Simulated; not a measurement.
# Stretching a chain: zigzag Cu chain

Runs of a zigzag Cu chain, by PBE; each point is a run of its own.

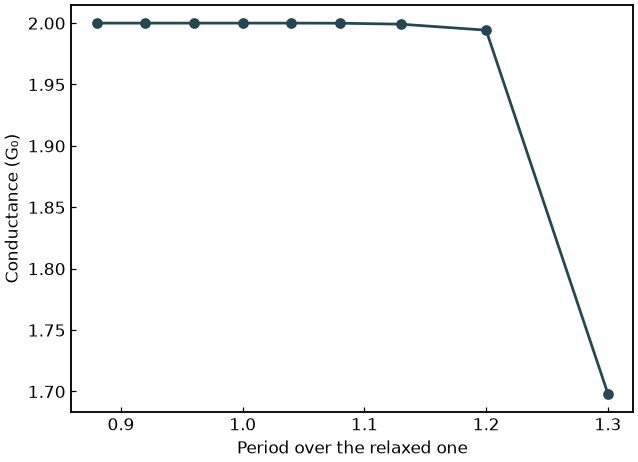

At the relaxed period the conductance is 2.00 G₀; squeezed to 0.88 of it the chain has 2.00 and drawn out to 1.30 it has 1.70. The atoms stay evenly spaced along the axis here, where a real chain might bend, pair up or break. The values count the open channels of a perfect chain, without contacts. Thermal smearing keeps some of them from being whole numbers.

| Period over the relaxed one | Conductance (G₀) |
| --- | --- |
| 0.88 | 2.00 |
| 0.92 | 2.00 |
| 0.96 | 2.00 |
| 1 | 2.00 |
| 1.04 | 2.00 |
| 1.08 | 2.00 |
| 1.13 | 2.00 |
| 1.2 | 1.99 |
| 1.3 | 1.70 |

Unless a measurement is named, the values are calculated.

Measured cost of this study's runs, whether or not they are used above (SCF and transmission, PBE, spin-polarised, Cu, 2 atoms, cutoff 420 eV), all on 4 threads of Arm Neoverse V1, shared host:

| k-mesh | wall time |
| --- | --- |
| 1×1×39 | 66 s |
| 1×1×37 | 79 s |
| 1×1×35 | 64 s |
| 1×1×34 | 62 s |
| 1×1×33 | 79 s |
| 1×1×31 | 74 s |
| 1×1×30 | 70 s |
| 1×1×28 | 58 s |
| 1×1×26 | 59 s |
